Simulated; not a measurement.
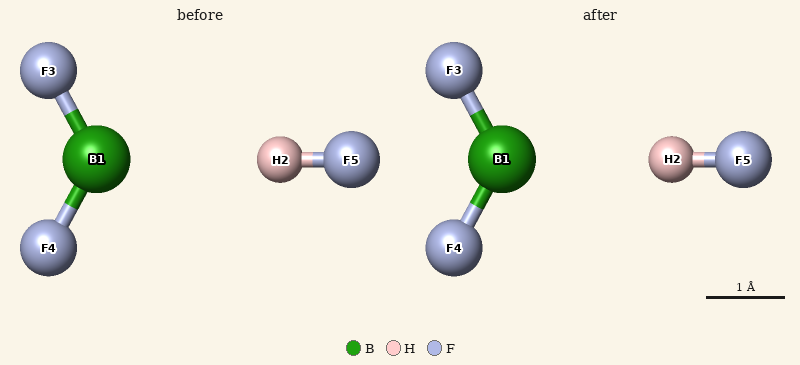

The structure of BHF3 (multiplicity 2) before (left) and after (right) a relaxation, at one scale.

A ball-and-stick model, seen face on.

The run was meant to prepare an end point of a later path (reaction) calculation, from a guessed geometry; whether the relaxed structure still is that end point isn't judged here.

Method: UKS PBE0/def2-SVPD. Set-up: collinear spin; force threshold 0.03 eV/Å; at most 50 steps.

Q: What changed between the two?

A: After 3 accepted moves (5 points after the start) the energy has fallen by 0.68 kJ/mol. The largest force component goes from 0.29 to 0.014 eV/Å. The line search rejected the trial steps at points 1, 2 of the run, counted from 0. The atom that moves furthest after the best rigid fit is H2 (0.11 Å). Largest moves by element: H 0.11 Å, F 0.11 Å, B 0.07 Å. Some distances before and after: H2–F5 0.924 → 0.932 Å. Cost: 7.1 s on 4 threads of Arm Neoverse V1, with other jobs on the host, peak memory 0.19 GiB.

Limits of the set-up: the start holds two separate molecules, 2.4 Å apart at their closest, whose relative position is a soft coordinate and is computed without a dispersion correction.
